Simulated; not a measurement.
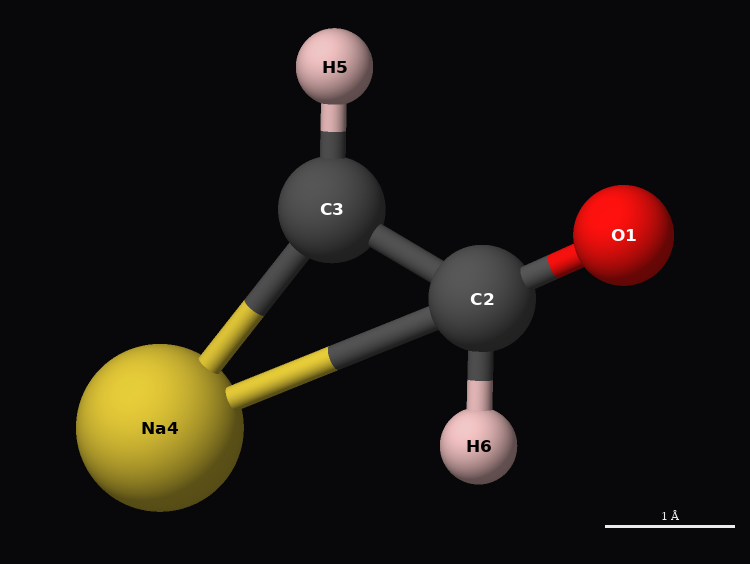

Numbered structure. The species has charge −1 and is a spin singlet. Computed geometry: PBE-D4/def2-SVPD optimisation. No frequency run is at hand to confirm it as a minimum.

What are the angles O1–C2–C3, O1–C2–Na4, O1–C2–H6, C3–C2–Na4, C3–C2–H6, Na4–C2–H6, C2–C3–Na4, C2–C3–H5, Na4–C3–H5, C2–Na4–C3?

```json
{"angle": "O1–C2–C3", "degrees": "127.7"}
{"angle": "O1–C2–Na4", "degrees": "177.9"}
{"angle": "O1–C2–H6", "degrees": "115.9"}
{"angle": "C3–C2–Na4", "degrees": "50.2"}
{"angle": "C3–C2–H6", "degrees": "116.4"}
{"angle": "Na4–C2–H6", "degrees": "66.2"}
{"angle": "C2–C3–Na4", "degrees": "101.2"}
{"angle": "C2–C3–H5", "degrees": "116.8"}
{"angle": "Na4–C3–H5", "degrees": "142.0"}
{"angle": "C2–Na4–C3", "degrees": "28.5"}
```

Cost: the calculation behind this (6 atoms in its input) needed 19 s (wall time) on 2 threads of Arm Neoverse V2. The host was shared, and the program was a development build.
